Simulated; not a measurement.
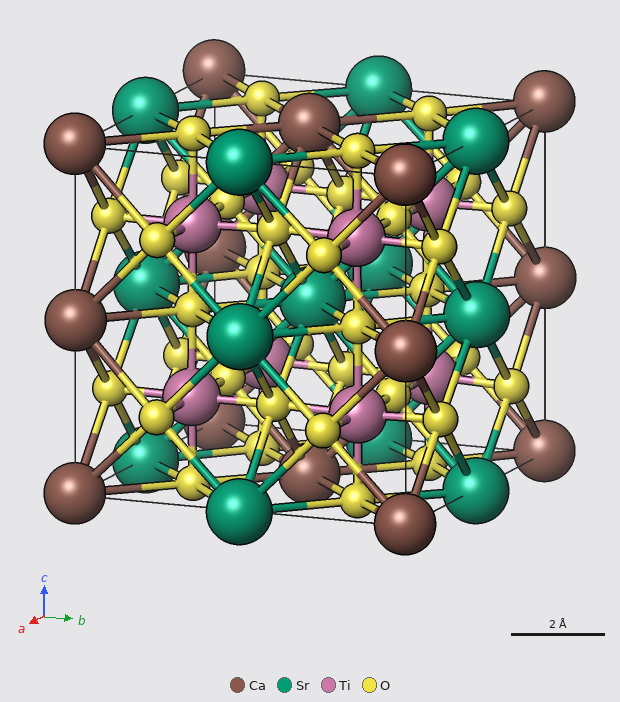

The starting structure (ball-and-stick view of the cell of the calculation, seen slightly off an axis). An atom can appear more than once, as a periodic image.

## Geometry relaxation of Ca₃Sr₅Ti₈O₂₄ (part 1 of 2)

- system: Ca₃Sr₅Ti₈O₂₄ (40 atoms in the cell)
- method: DFT, PBEsol, PAW, plane waves

The structure was built on a prototype by a generator; it need not be a known phase.

## Input file
```yaml
crystal:
  lattice:
    - [7.744742, 0.000000, 0.000000]
    - [0.000000, 7.744742, 0.000000]
    - [0.000000, 0.000000, 7.744742]
  atoms:
    - { symbol: Ca, position: [0.000481, 0.998340, 0.005593] }
    - { symbol: Ca, position: [0.002103, 0.001719, 0.501317] }
    - { symbol: Ca, position: [0.499759, 0.496962, 0.001145] }
    - { symbol: Sr, position: [0.001532, 0.497012, 0.997143] }
    - { symbol: Sr, position: [0.999955, 0.498461, 0.497691] }
    - { symbol: Sr, position: [0.497492, 0.000533, 0.996046] }
    - { symbol: Sr, position: [0.495684, 0.002456, 0.499691] }
    - { symbol: Sr, position: [0.499755, 0.506663, 0.500372] }
    - { symbol: Ti, position: [0.245254, 0.251670, 0.250023] }
    - { symbol: Ti, position: [0.251569, 0.245567, 0.751176] }
    - { symbol: Ti, position: [0.251000, 0.753695, 0.252407] }
    - { symbol: Ti, position: [0.252032, 0.753749, 0.748159] }
    - { symbol: Ti, position: [0.751842, 0.247236, 0.251511] }
    - { symbol: Ti, position: [0.748065, 0.248839, 0.745273] }
    - { symbol: Ti, position: [0.747971, 0.748981, 0.245496] }
    - { symbol: Ti, position: [0.751039, 0.746117, 0.751177] }
    - { symbol: O, position: [0.248642, 0.247937, 0.999731] }
    - { symbol: O, position: [0.250722, 0.250946, 0.504266] }
    - { symbol: O, position: [0.245575, 0.752974, 0.000751] }
    - { symbol: O, position: [0.249200, 0.747025, 0.497429] }
    - { symbol: O, position: [0.749701, 0.250617, 0.004887] }
    - { symbol: O, position: [0.750408, 0.248571, 0.501900] }
    - { symbol: O, position: [0.752174, 0.749455, 0.999731] }
    - { symbol: O, position: [0.750290, 0.749845, 0.497089] }
    - { symbol: O, position: [0.005700, 0.248391, 0.246130] }
    - { symbol: O, position: [0.999622, 0.247614, 0.751658] }
    - { symbol: O, position: [0.002931, 0.750827, 0.252041] }
    - { symbol: O, position: [0.002177, 0.753538, 0.753717] }
    - { symbol: O, position: [0.498276, 0.249823, 0.252602] }
    - { symbol: O, position: [0.502822, 0.249242, 0.757829] }
    - { symbol: O, position: [0.502426, 0.752765, 0.250047] }
    - { symbol: O, position: [0.499345, 0.753501, 0.753956] }
    - { symbol: O, position: [0.247644, 0.002759, 0.243074] }
    - { symbol: O, position: [0.251325, 0.998016, 0.751730] }
    - { symbol: O, position: [0.250123, 0.502462, 0.248243] }
    - { symbol: O, position: [0.252970, 0.499077, 0.750847] }
    - { symbol: O, position: [0.750666, 0.000016, 0.253719] }
    - { symbol: O, position: [0.752402, 0.997478, 0.747628] }
    - { symbol: O, position: [0.747078, 0.494551, 0.251903] }
    - { symbol: O, position: [0.750475, 0.497386, 0.755185] }
  symmetry: { detect: false }
kpoints:
  mp_grid: { grid: [1, 1, 1], shift: [0.25, 0.25, 0.25] }
hamiltonian:
  xc: pbesol
scf:
  occupations: { method: fermi_dirac, width: 0.01 }
relax:
  f_tol: 0.03
  max_steps: 80
  escape_saddle: false
  adjacent_minimum: "off"
  cell: { fix: [shape] }
output:
  forces: true
  eigenvalues: true
  populations: true
```

Hardware: 1 × NVIDIA H100 80GB HBM3, 4 threads of AMD EPYC, 41 GiB of memory available, shared host.

Launched with:
```bash
dft run in.yaml --threads 4 --pin off --max-ram 38950MiB --runs-dir r --events-out ev --progress --plain --backend cuda --devices 0, --max-vram 37GiB
```

## What the program printed
```
Pseudopotentials: kind: paw
Functional definition: PBEsol
  exchange = pbesol_x
  correlation = pbesol_c
Crystal: 40 atoms, lattice volume = 464.538 Å³
Basis set: ecut = 420 eV, 9045 PW (Γ), exchange–correlation on 108×108×108 points (8 copies of the dense FFT grid, shifted against one another)
Bands: 200, of which v1, the nominal top of the filled ones, is band 160 counted from 1 (159 counted from 0)
Symmetry: 1 space group operations
k-points: 1
Non-local potential: Ca, projectors of the file, l = 0: 3, l = 1: 2, l = 2: 2
Non-local potential: Sr, projectors of the file, l = 0: 3, l = 1: 2, l = 2: 2
Non-local potential: Ti, projectors of the file, l = 0: 3, l = 1: 2, l = 2: 3, l = 3: 1
Non-local potential: O, projectors of the file, l = 0: 2, l = 1: 2, l = 2: 1
PAW form: soft (Blöchl's): semilocal exchange-correlation on the pseudo side does not see the compensation charge
PAW frozen core: Ca, regenerated for the run's functional, and the local potential with it (the file was generated under x = pbe(κ = 0.804, μ = 0.2195149727645171), c = pbe(β = 0.06672455060314922))
PAW frozen core: Sr, regenerated for the run's functional, and the local potential with it (the file was generated under x = pbe(κ = 0.804, μ = 0.2195149727645171), c = pbe(β = 0.06672455060314922))
PAW frozen core: Ti, regenerated for the run's functional, and the local potential with it (the file was generated under x = pbe(κ = 0.804, μ = 0.2195149727645171), c = pbe(β = 0.06672455060314922))
PAW frozen core: O, regenerated for the run's functional, and the local potential with it (the file was generated under x = pbe(κ = 0.804, μ = 0.2195149727645171), c = pbe(β = 0.06672455060314922))
PAW one-centre angular grid: Ca, 110 points (default); XC on 64 Gauss nodes
PAW one-centre angular grid: Sr, 110 points (default); XC on 64 Gauss nodes
PAW one-centre angular grid: Ti, 590 points (default); XC on 64 Gauss nodes
PAW one-centre angular grid: O, 110 points (default); XC on 64 Gauss nodes
Initial density: superposition of atomic densities (neutral atoms: chi_scale 0, normalization atom), corrected by the library's trained network
Initial wavefunctions: pseudopotential atomic-orbital guess
Functional: x = pbesol(κ = 0.804, μ = 0.12345679012345678), c = pbesol(β = 0.046)
SCF iter   1: F=—  HF=-56161.450545 eV  |F-HF|=—  |Δ(HF+E_count)|=         —  Δρ=1.76e-2  dr2=1.23e0  ethr=1.77e-3  ⟨swp⟩=8.0  Hψ=929  notcnv=0  defer=6
preconditioner: auto → Resta (q_TF=auto, 2.564 Å⁻¹)  ε∞=5.5  [insulator: Δε(μ)=2.428 eV  Ē_g=12.515 eV  σ=0.010 eV  W_gap=1.00  n_scr=122 (ndim 8)  ℏωp=26.7 eV  f_vac=0.000  D(μ)=0.00/eV (n_scr^D=0)  ε∞_Penn≈5.5]
SCF iter   2: F=—  HF=-56161.193496 eV  |F-HF|=—  |Δ(HF+E_count)|=   2.57e-1  Δρ=4.26e-3  dr2=9.27e-2  ethr=3.83e-4  ⟨swp⟩=2.0  Hψ=308  notcnv=0  defer=34
SCF iter   3: F=—  HF=-56161.179140 eV  |F-HF|=—  |Δ(HF+E_count)|=   1.44e-2  Δρ=1.31e-3  dr2=7.81e-3  ethr=2.90e-5  ⟨swp⟩=2.0  Hψ=244  notcnv=0  defer=34
SCF iter   4: F=—  HF=-56161.178966 eV  |F-HF|=—  |Δ(HF+E_count)|=   1.74e-4  Δρ=1.72e-4  dr2=8.74e-5  ethr=2.44e-6  ⟨swp⟩=2.0  Hψ=244  notcnv=0  defer=34
SCF iter   5: F=—  HF=-56161.177466 eV  |F-HF|=—  |Δ(HF+E_count)|=   1.50e-3  Δρ=3.99e-5  dr2=6.36e-6  ethr=2.73e-8  ⟨swp⟩=2.0  Hψ=312  notcnv=0  defer=34
SCF iter   6: F=—  HF=-56161.177469 eV  |F-HF|=—  |Δ(HF+E_count)|=   3.60e-6  Δρ=1.38e-5  dr2=8.73e-7  ethr=1.99e-9  ⟨swp⟩=2.0  Hψ=277  notcnv=0  defer=34
SCF iter   7: F=-56161.177469 eV  HF=-56161.177469 eV  |F-HF|=1.49e-8  |Δ(HF+E_count)|=   1.90e-7  Δρ=4.18e-6  dr2=7.86e-8  ethr=3.13e-11  ⟨swp⟩=15.0  Hψ=1271  notcnv=0
SCF 1 converged in 7 iterations: F = -56161.177469 eV  dr2 = 7.86e-8
  greatest PAW one-centre occupation: 0.999 electrons in one spin orbital (limit 2), on the Ti atom at site 10 (counted from 0), in its partial waves of l = 0
relax step   1: F+E_penalty+E_count = -56161.17746938 eV  Δ(F+E_penalty+E_count) = +0.000e0 eV  max|allowed force component| = 1.119e0 eV/Å  Δτ_max = 0.0000 Å  P = +0.256 GPa  Ω = 464.538 Å³  fix = [alpha, beta, gamma, b/a, c/a]  reactions: b/a -0.041, c/a +0.010 GPa; alpha +0.703, beta +0.704, gamma +0.703 GPa/rad  (7 SCF iters, dr2 threshold 1.00e-7 eV, accepted)
Crystal: 40 atoms, lattice volume = 464.804 Å³
Initial density: handed on by an earlier stage of this run
Initial wavefunctions: those handed on with the density
iter 1 solved again at ethr=2.56e-4 eV; its pass at ethr=3.10e-3 eV (dr2=8.19e-1 eV) is discarded
SCF iter   1: F=—  HF=-56161.524776 eV  |F-HF|=—  |Δ(HF+E_count)|=         —  Δρ=1.02e-2  dr2=8.38e-1  ethr=2.56e-4  ⟨swp⟩=6.0  Hψ=839  notcnv=0
preconditioner: auto → Resta (q_TF=auto, 2.564 Å⁻¹)  ε∞=5.5  [insulator: Δε(μ)=2.543 eV  Ē_g=12.611 eV  σ=0.010 eV  W_gap=1.00  n_scr=122 (ndim 8)  ℏωp=26.7 eV  f_vac=0.000  D(μ)=0.00/eV (n_scr^D=0)  ε∞_Penn≈5.5]
SCF iter   2: F=—  HF=-56161.350712 eV  |F-HF|=—  |Δ(HF+E_count)|=   1.74e-1  Δρ=4.69e-3  dr2=2.20e-1  ethr=2.56e-4  ⟨swp⟩=3.0  Hψ=362  notcnv=0
SCF iter   3: F=—  HF=-56161.284331 eV  |F-HF|=—  |Δ(HF+E_count)|=   6.64e-2  Δρ=1.14e-3  dr2=1.16e-2  ethr=6.86e-5  ⟨swp⟩=7.0  Hψ=678  notcnv=0
SCF iter   4: F=—  HF=-56161.280496 eV  |F-HF|=—  |Δ(HF+E_count)|=   3.83e-3  Δρ=3.79e-4  dr2=7.79e-4  ethr=3.61e-6  ⟨swp⟩=5.0  Hψ=378  notcnv=0
SCF iter   5: F=—  HF=-56161.280364 eV  |F-HF|=—  |Δ(HF+E_count)|=   1.32e-4  Δρ=1.05e-4  dr2=4.77e-5  ethr=2.43e-7  ⟨swp⟩=2.0  Hψ=320  notcnv=0
SCF iter   6: F=—  HF=-56161.280381 eV  |F-HF|=—  |Δ(HF+E_count)|=   1.67e-5  Δρ=3.29e-5  dr2=4.38e-6  ethr=1.49e-8  ⟨swp⟩=2.0  Hψ=350  notcnv=0
SCF iter   7: F=-56161.280382 eV  HF=-56161.280382 eV  |F-HF|=6.90e-8  |Δ(HF+E_count)|=   8.73e-7  Δρ=7.70e-6  dr2=2.61e-7  ethr=1.25e-9  ⟨swp⟩=12.0  Hψ=990  notcnv=0
SCF 2 converged in 7 iterations: F = -56161.280382 eV  dr2 = 2.61e-7
  greatest PAW one-centre occupation: 0.999 electrons in one spin orbital (limit 2), on the Ti atom at site 11 (counted from 0), in its partial waves of l = 0
relax step   2: F+E_penalty+E_count = -56161.28038169 eV  Δ(F+E_penalty+E_count) = -1.029e-1 eV  max|allowed force component| = 7.732e-1 eV/Å  Δτ_max = 0.1555 Å  P = +0.102 GPa  Ω = 464.804 Å³  energy of the carried Pulay correction = -1.063e-3 eV  fix = [alpha, beta, gamma, b/a, c/a]  reactions: b/a -0.006, c/a -0.027 GPa; alpha +0.700, beta +0.727, gamma +0.684 GPa/rad  (7 SCF iters, dr2 thresho
Crystal: 40 atoms, lattice volume = 464.386 Å³
iter 1 solved again at ethr=3.40e-4 eV; its pass at ethr=3.10e-3 eV (dr2=1.09e0 eV) is discarded
preconditioner: auto → Resta (q_TF=auto, 2.564 Å⁻¹)  ε∞=5.5  [insulator: Δε(μ)=2.577 eV  Ē_g=12.617 eV  σ=0.010 eV  W_gap=1.00  n_scr=122 (ndim 8)  ℏωp=26.7 eV  f_vac=0.000  D(μ)=0.00/eV (n_scr^D=0)  ε∞_Penn≈5.5]
relax step   3: F+E_penalty+E_count = -56161.51025170 eV  Δ(F+E_penalty+E_count) = -2.299e-1 eV  max|allowed force component| = 3.738e-1 eV/Å  Δτ_max = 0.2000 Å  P = +0.106 GPa  Ω = 464.386 Å³  energy of the carried Pulay correction = +6.068e-4 eV  fix = [alpha, beta, gamma, b/a, c/a]  reactions: b/a +0.096, c/a -0.161 GPa; alpha +0.633, beta +0.580, gamma +0.625 GPa/rad  (6 SCF iters, dr2 thresho
Crystal: 40 atoms, lattice volume = 463.020 Å³
preconditioner: auto → Resta (q_TF=auto, 2.565 Å⁻¹)  ε∞=5.5  [insulator: Δε(μ)=2.713 eV  Ē_g=12.596 eV  σ=0.010 eV  W_gap=1.00  n_scr=122 (ndim 8)  ℏωp=26.7 eV  f_vac=0.000  D(μ)=0.00/eV (n_scr^D=0)  ε∞_Penn≈5.5]
relax step   4: F+E_penalty+E_count = -56161.78081647 eV  Δ(F+E_penalty+E_count) = -2.706e-1 eV  max|allowed force component| = 4.034e-1 eV/Å  Δτ_max = 0.2000 Å  P = +0.043 GPa  Ω = 463.020 Å³  energy of the carried Pulay correction = +6.074e-3 eV  fix = [alpha, beta, gamma, b/a, c/a]  reactions: b/a +0.376, c/a -0.608 GPa; alpha +0.692, beta +0.493, gamma +0.567 GPa/rad  (6 SCF iters, dr2 thresho
Crystal: 40 atoms, lattice volume = 460.367 Å³
preconditioner: auto → Resta (q_TF=auto, 2.568 Å⁻¹)  ε∞=5.6  [insulator: Δε(μ)=2.862 eV  Ē_g=12.556 eV  σ=0.010 eV  W_gap=1.00  n_scr=122 (ndim 8)  ℏωp=26.8 eV  f_vac=0.000  D(μ)=0.00/eV (n_scr^D=0)  ε∞_Penn≈5.6]
relax step   5: F+E_penalty+E_count = -56162.00948782 eV  Δ(F+E_penalty+E_count) = -2.287e-1 eV  max|allowed force component| = 1.624e-1 eV/Å  Δτ_max = 0.1453 Å  P = +0.409 GPa  Ω = 460.367 Å³  energy of the carried Pulay correction = +1.674e-2 eV  fix = [alpha, beta, gamma, b/a, c/a]  reactions: b/a +0.490, c/a -0.915 GPa; alpha +0.723, beta +0.356, gamma +0.442 GPa/rad  (6 SCF iters, dr2 thresho
Crystal: 40 atoms, lattice volume = 460.141 Å³
preconditioner: auto → Resta (q_TF=auto, 2.568 Å⁻¹)  ε∞=5.6  [insulator: Δε(μ)=2.880 eV  Ē_g=12.506 eV  σ=0.010 eV  W_gap=1.00  n_scr=122 (ndim 8)  ℏωp=26.8 eV  f_vac=0.000  D(μ)=0.00/eV (n_scr^D=0)  ε∞_Penn≈5.6]
relax step   6: F+E_penalty+E_count = -56162.20225182 eV  Δ(F+E_penalty+E_count) = -1.928e-1 eV  max|allowed force component| = 1.060e-1 eV/Å  Δτ_max = 0.2000 Å  P = +0.318 GPa  Ω = 460.141 Å³  energy of the carried Pulay correction = +1.765e-2 eV  fix = [alpha, beta, gamma, b/a, c/a]  reactions: b/a -0.281, c/a +0.339 GPa; alpha +0.499, beta +0.450, gamma +0.480 GPa/rad  (7 SCF iters, dr2 thresho
Crystal: 40 atoms, lattice volume = 460.166 Å³
preconditioner: auto → Resta (q_TF=auto, 2.568 Å⁻¹)  ε∞=5.6  [insulator: Δε(μ)=2.906 eV  Ē_g=12.498 eV  σ=0.010 eV  W_gap=1.00  n_scr=122 (ndim 8)  ℏωp=26.8 eV  f_vac=0.000  D(μ)=0.00/eV (n_scr^D=0)  ε∞_Penn≈5.6]
relax step   7: F+E_penalty+E_count = -56162.20455531 eV  Δ(F+E_penalty+E_count) = -2.303e-3 eV  max|allowed force component| = 9.591e-2 eV/Å  Δτ_max = 0.0092 Å  P = +0.323 GPa  Ω = 460.166 Å³  energy of the carried Pulay correction = +1.755e-2 eV  fix = [alpha, beta, gamma, b/a, c/a]  reactions: b/a -0.267, c/a +0.319 GPa; alpha +0.498, beta +0.447, gamma +0.477 GPa/rad  (6 SCF iters, dr2 thresho
Crystal: 40 atoms, lattice volume = 462.690 Å³
preconditioner: auto → Resta (q_TF=auto, 2.566 Å⁻¹)  ε∞=5.6  [insulator: Δε(μ)=3.024 eV  Ē_g=12.493 eV  σ=0.010 eV  W_gap=1.00  n_scr=122 (ndim 8)  ℏωp=26.7 eV  f_vac=0.000  D(μ)=0.00/eV (n_scr^D=0)  ε∞_Penn≈5.6]
relax step   8: F+E_penalty+E_count = -56162.19914950 eV  Δ(F+E_penalty+E_count) = +5.406e-3 eV  max|allowed force component| = 1.577e-1 eV/Å  Δτ_max = 0.0921 Å  P = +0.082 GPa  Ω = 462.690 Å³  energy of the carried Pulay correction = +7.397e-3 eV  fix = [alpha, beta, gamma, b/a, c/a]  reactions: b/a -0.197, c/a +0.192 GPa; alpha +0.336, beta +0.308, gamma +0.297 GPa/rad  (7 SCF iters, dr2 thresho
Crystal: 40 atoms, lattice volume = 462.468 Å³
preconditioner: auto → Resta (q_TF=auto, 2.566 Å⁻¹)  ε∞=5.6  [insulator: Δε(μ)=2.968 eV  Ē_g=12.502 eV  σ=0.010 eV  W_gap=1.00  n_scr=122 (ndim 8)  ℏωp=26.7 eV  f_vac=0.000  D(μ)=0.00/eV (n_scr^D=0)  ε∞_Penn≈5.6]
SCF 9 converged in 6 iterations: F = -56162.204658 eV  dr2 = 4.11e-7
  greatest PAW one-centre occupation: 0.999 electrons in one spin orbital (limit 2), on the Ti atom at site 12 (counted from 0), in its partial waves of l = 0
relax step   9: F+E_penalty+E_count = -56162.20465784 eV  Δ(F+E_penalty+E_count) = -5.508e-3 eV  max|allowed force component| = 1.393e-1 eV/Å  Δτ_max = 0.0481 Å  P = -0.539 GPa  Ω = 462.468 Å³  energy of the carried Pulay correction = +8.286e-3 eV  fix = [alpha, beta, gamma, b/a, c/a]  reactions: b/a -0.266, c/a +0.335 GPa; alpha +0.425, beta +0.400, gamma +0.418 GPa/rad  (6 SCF iters, dr2 thresho
Crystal: 40 atoms, lattice volume = 461.734 Å³
iter 1 solved again at ethr=1.18e-5 eV; its pass at ethr=3.10e-3 eV (dr2=3.77e-2 eV) is discarded
SCF iter   1: F=—  HF=-56162.232663 eV  |F-HF|=—  |Δ(HF+E_count)|=         —  Δρ=2.74e-3  dr2=4.05e-2  ethr=1.18e-5  ⟨swp⟩=7.0  Hψ=791  notcnv=0
preconditioner: auto → Resta (q_TF=auto, 2.567 Å⁻¹)  ε∞=5.6  [insulator: Δε(μ)=2.962 eV  Ē_g=12.491 eV  σ=0.010 eV  W_gap=1.00  n_scr=122 (ndim 8)  ℏωp=26.8 eV  f_vac=0.000  D(μ)=0.00/eV (n_scr^D=0)  ε∞_Penn≈5.6]
SCF iter   2: F=—  HF=-56162.224447 eV  |F-HF|=—  |Δ(HF+E_count)|=   8.22e-3  Δρ=1.43e-3  dr2=1.22e-2  ethr=1.18e-5  ⟨swp⟩=4.0  Hψ=363  notcnv=0
SCF iter   3: F=—  HF=-56162.221791 eV  |F-HF|=—  |Δ(HF+E_count)|=   2.66e-3  Δρ=2.53e-4  dr2=5.16e-4  ethr=3.82e-6  ⟨swp⟩=4.0  Hψ=373  notcnv=0
SCF iter   4: F=—  HF=-56162.220311 eV  |F-HF|=—  |Δ(HF+E_count)|=   1.48e-3  Δρ=8.86e-5  dr2=3.40e-5  ethr=1.61e-7  ⟨swp⟩=2.0  Hψ=350  notcnv=0
SCF iter   5: F=—  HF=-56162.220319 eV  |F-HF|=—  |Δ(HF+E_count)|=   8.36e-6  Δρ=3.09e-5  dr2=3.74e-6  ethr=1.06e-8  ⟨swp⟩=2.0  Hψ=350  notcnv=0
SCF iter   6: F=-56162.220320 eV  HF=-56162.220320 eV  |F-HF|=6.40e-9  |Δ(HF+E_count)|=   6.11e-7  Δρ=7.61e-6  dr2=2.60e-7  ethr=3.79e-10  ⟨swp⟩=11.0  Hψ=1000  notcnv=0
SCF 10 converged in 6 iterations: F = -56162.220320 eV  dr2 = 2.60e-7
relax step  10: F+E_penalty+E_count = -56162.22032001 eV  Δ(F+E_penalty+E_count) = -1.566e-2 eV  max|allowed force component| = 2.107e-2 eV/Å  Δτ_max = 0.0619 Å  P = +0.006 GPa  Ω = 461.734 Å³  energy of the carried Pulay correction = +1.123e-2 eV  fix = [alpha, beta, gamma, b/a, c/a]  reactions: b/a -0.215, c/a +0.299 GPa; alpha +0.414, beta +0.380, gamma +0.415 GPa/rad  (6 SCF iters, dr2 thresho
Initial wavefunctions: pseudopotential atomic-orbital guess (no wavefunctions were taken with the density)
iter 1 solved again at ethr=2.90e-7 eV; its pass at ethr=3.10e-3 eV (dr2=9.28e-4 eV) is discarded
```
